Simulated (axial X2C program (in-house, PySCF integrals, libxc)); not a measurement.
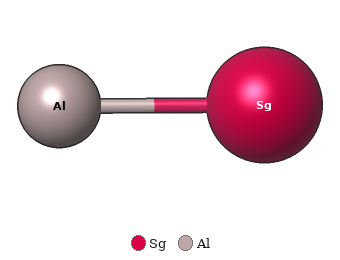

Figure 1. The molecule at the reference distance of 2.601 Å.

SgAl: relativistic diatomic calculation

System: SgAl, single determinant with Ω = 5/2.
Method: B97-3, two-component X2C with atomic mean-field Coulomb and Gaunt terms, Sg dyall-cv3z, Al dyall-v3z (cores contracted) (axial X2C program (in-house, PySCF integrals, libxc)).

## Outcome

- outcome: not converged in a step after the SCF shown
- hardware: 1 thread of Intel Xeon @ 2.50GHz (Skylake/Cascade Lake), 16 GiB of memory available, shared host
- wall time: 12 s
- peak memory: 0.64 GiB

## Diagnosis

The SCF whose log is shown converged, but a later step did not. The run therefore gave no full result.

## The input
```
{"zs": [106, 13], "q": 0, "bas": ["dyall-cv3z", "dyall-v3z"], "levels": ["PBE0", "HF", "B97-3"], "cc": true, "r0": 2.69, "thr": -1.0, "nmax": 90, "npts": 10, "nst": 2, "ntry": 6}
```

The line is the task of a batch: nuclear charges, charge, bases, the levels to run, a first guess of the distance and further settings. This report covers B97-3 with spin-orbit coupling. The log is that of the reference distance 2.601 Å.

The run was one of a batch that the task file lists, launched with:
```bash
python <driver script> task.json out
```

## The program's output
```
two-component X2C + atomic mean field  B97-3
basis functions 271  fitting functions 1249  grid points 5080
iter        total energy     max residual
   1     -40908.889345438     2.73e-01
   2     -40908.890695945     4.63e-03
   3     -40908.890773431     1.31e-02
   4     -40908.890794442     4.06e-03
   5     -40908.890806072     3.98e-03
   6     -40908.890813516     4.49e-04
   7     -40908.890814156     4.10e-04
   8     -40908.890814361     7.84e-05
   9     -40908.890814402     8.94e-05
  10     -40908.890814408     1.02e-05
converged
one-electron -55703.79190322  Coulomb 15226.56852172  exact exchange -174.66026918  xc functional -486.36428017  nuclear repulsion 280.35609252  atomic mean-field constant -50.99897608
```

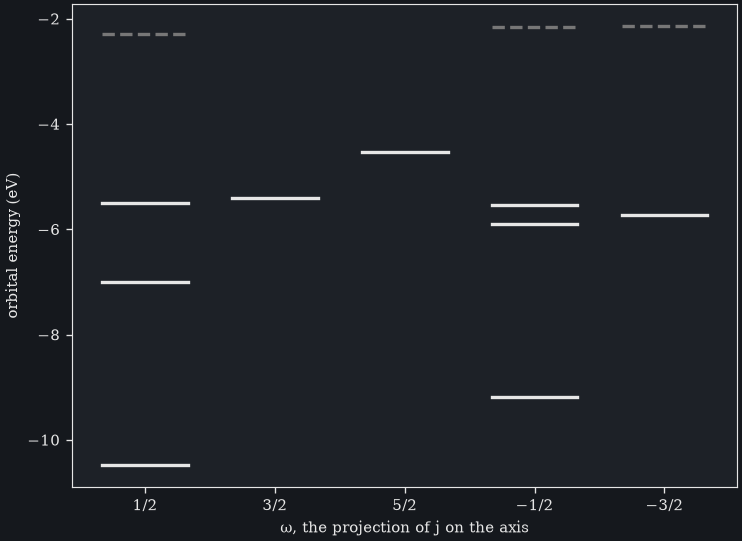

Figure 2. Orbital energies near the frontier at 2.60 Å, filled (solid) and empty (dashed). The highest filled spinor (5/2; 99 % Sg d) lies at −4.53 eV, the lowest empty one (1/2; 50 % Al p, 30 % Sg d) at −2.29 eV.
